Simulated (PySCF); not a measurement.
```xyz
18
charge 0, multiplicity 1
As    2.1140    0.4570    0.9644
Al    1.2159   -1.2793   -0.7993
C    -0.6978   -0.7673   -0.8795
C    -1.0269    0.7328   -1.1080
C    -1.4222    0.8456    0.3770
C    -1.4701   -0.6921    0.4653
H     3.5858    0.3933    1.3009
H     2.0364    1.9450    0.7145
H     1.5942    0.4637    2.3828
H     1.6351   -2.5714    0.0565
H     2.1953   -0.8080   -1.9806
H    -1.1616   -1.4420   -1.6224
H    -1.8935    0.8832   -1.7723
H    -0.2230    1.3988   -1.4672
H    -2.3473    1.3939    0.6128
H    -0.6239    1.2844    0.9996
H    -1.0180   -1.1592    1.3576
H    -2.5018   -1.0721    0.3869
```

Describe the molecule in this file.

It has 18 atoms: 4 carbon, 12 hydrogen, 1 aluminium and 1 arsenic (C₄H₁₂AlAs). As SMILES it reads `[AsH3+][AlH2-][CH]1CCC1`. Coordination, clear cases only: 1 As tetrahedral.

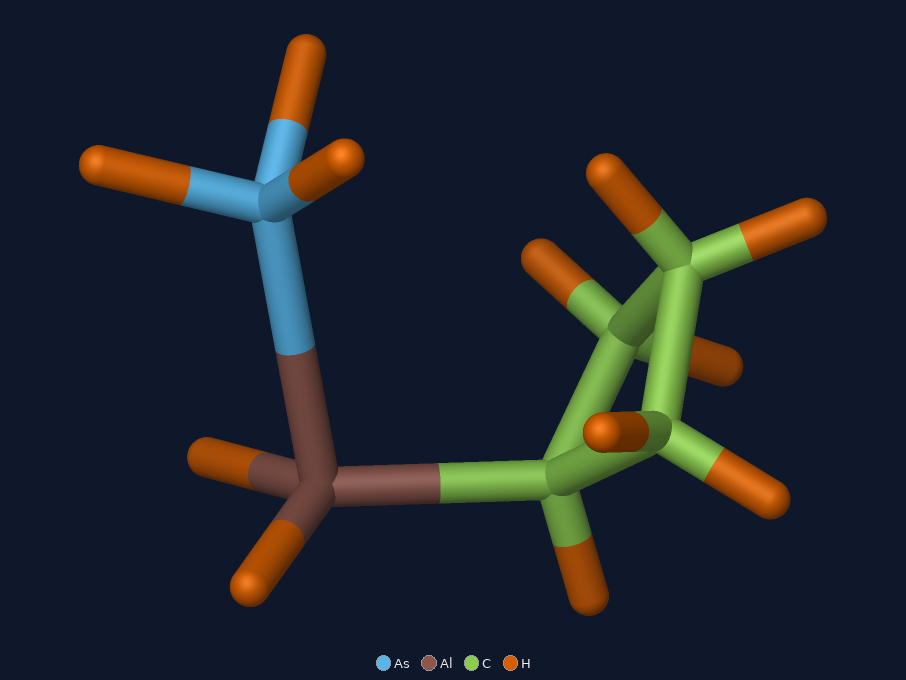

The picture comes from a calculation with PySCF.

Time and hardware: the B3LYP/pcSseg-1 NMR shielding run behind this (18 atoms in its input) took 26 s of wall time on one thread (processor not recorded).
